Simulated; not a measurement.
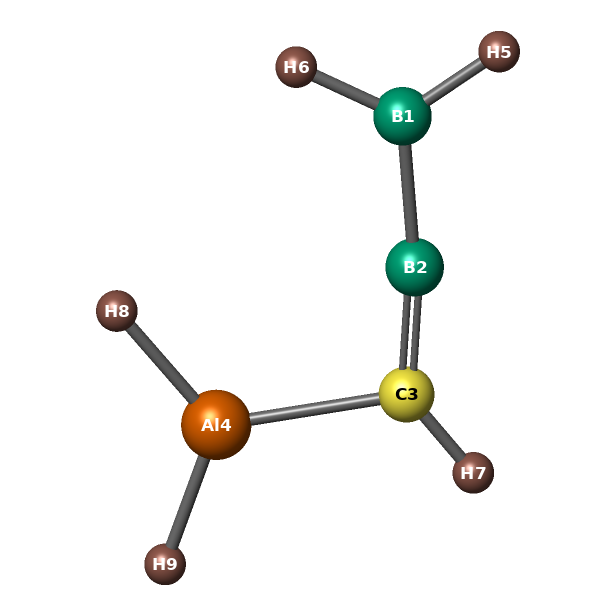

The atoms are numbered. Computed geometry: PBE0-D4/def2-TZVP optimisation. No frequency run is at hand to confirm it as a minimum.

How are the neighbours of atom 4 arranged?

Al4 has 3 neighbours (C3 at 1.94, H8 at 1.58, H9 at 1.58 Å); the arrangement is trigonal planar.

What is the geometry at B2?

B2 has 2 neighbours (B1 at 1.63, C3 at 1.37 Å); the arrangement is linear.

What is the geometry at C3?

C3 has 3 neighbours (B2 at 1.37, Al4 at 1.94, H7 at 1.08 Å); the arrangement is trigonal planar.

Describe the coordination of atom 1.

B1 has 3 neighbours (B2 at 1.63, H5 at 1.20, H6 at 1.19 Å); the arrangement is trigonal planar.

Time and hardware: the PBE0-D4/def2-TZVP relaxation behind this (9 atoms in its input) needed 50 s of wall time on 2 threads of Intel Xeon Platinum 8259CL. The host was shared, and the program was a development build.
